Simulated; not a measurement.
# ClF2HNSi (doublet): what the fields show

Input

```
crystal:
  periodic: [false, false, false]
  atoms:
    - {symbol: N, position_ang: [0.109704, 0.566254, 1.248554]}
    - {symbol: Si, position_ang: [0.180190, -0.228513, -0.277030]}
    - {symbol: F, position_ang: [-0.799975, -1.460651, -0.382678]}
    - {symbol: F, position_ang: [1.631782, -0.788674, -0.495909]}
    - {symbol: Cl, position_ang: [-0.242357, 1.107703, -1.728891]}
    - {symbol: H, position_ang: [-0.837344, 0.739782, 1.589655]}
basis:
  gaussian: {orbitals: def2-TZVPP}
magnetization: {spin_polarized: true, initial_magnetization: 1}
hamiltonian: {xc: pbe0, dispersion: d4}
output: {orbitals: {seedname: orbitals}}
```

Launched as:

```sh
dft run in.yaml --threads 2 --pin off --events-out ev --progress --plain --max-ram 32768MiB --backend cpu
```

Geometry: PBE0-D4/def2-TZVP.

Level of theory: UKS PBE0-D4/def2-TZVPP.

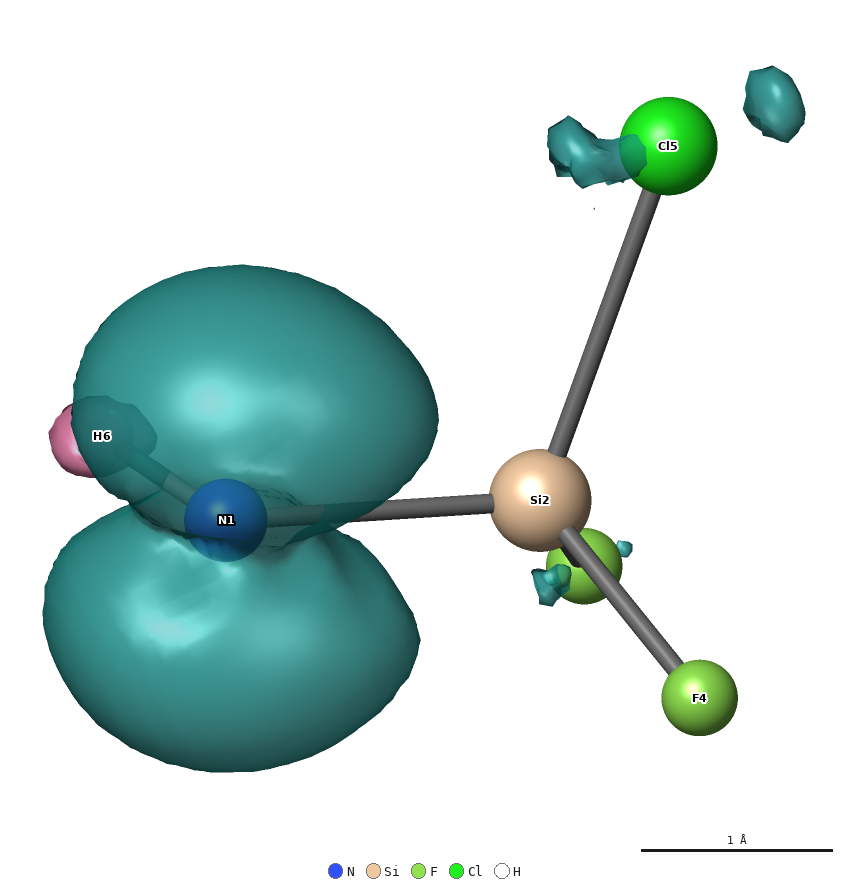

Figure 1. Isosurfaces of the spin density (α minus β) at +0.03 (teal) and −0.03 e/Å³ (pink), seen at a tilt.

Where is the unpaired spin?

Answer. The unpaired spin (1 electron) lies mostly on N1 (about 0.8) and Si2 (about 0.1), in electrons by Hirshfeld's partition.

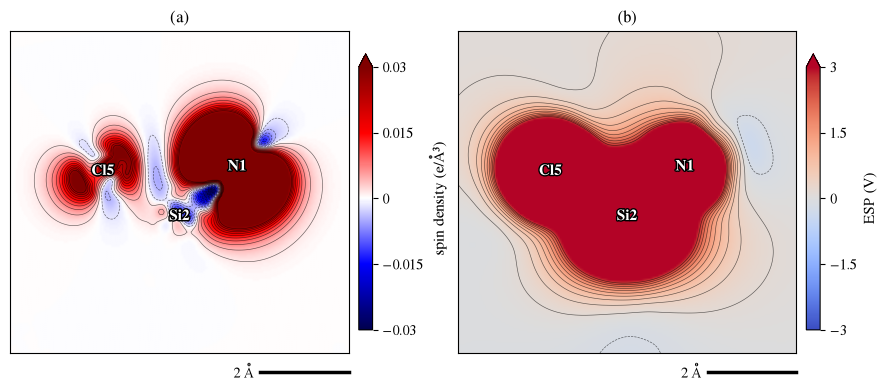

Figure 2. (a) spin density (α minus β); (b) electrostatic potential on the plane of atoms N1, Si2 and Cl5.

Interpret the plot.

Answer.
- Atoms in the plane: N, Si and Cl.
- In this plane, outside the dense part of the molecule, the potential is most negative (−0.3 V) near N1.

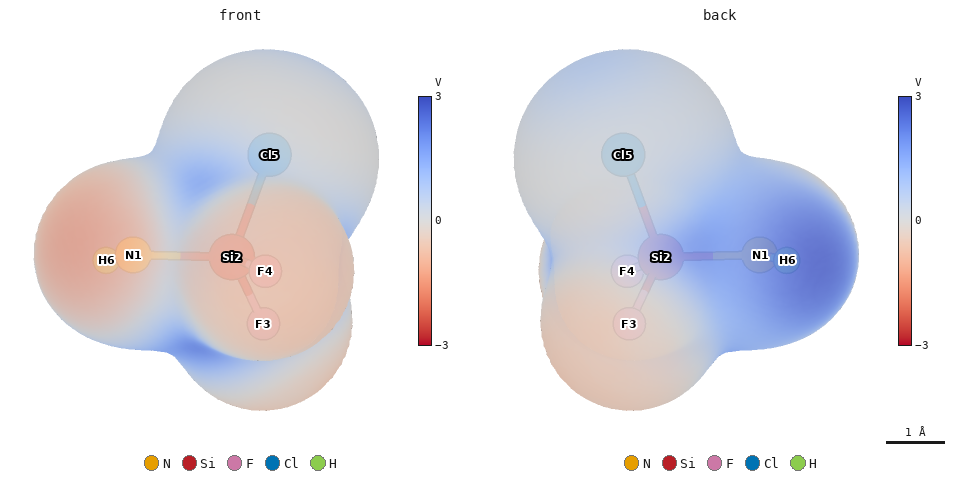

Figure 3. The electrostatic potential painted on the density surface at 0.002 e/bohr³, seen from the front and from behind; the colour scale runs from red (negative) to blue (positive).

Where is the surface potential most negative and most positive?

Answer. The most negative region (about −1.1 V) lies over N1, the most positive (about +2.4 V) over H6. Cl5 shows a σ-hole: about +0.6 V at the tip opposite its bond, against about +0.1 V on its flanks. N1 is a likely acceptor of a hydrogen bond.
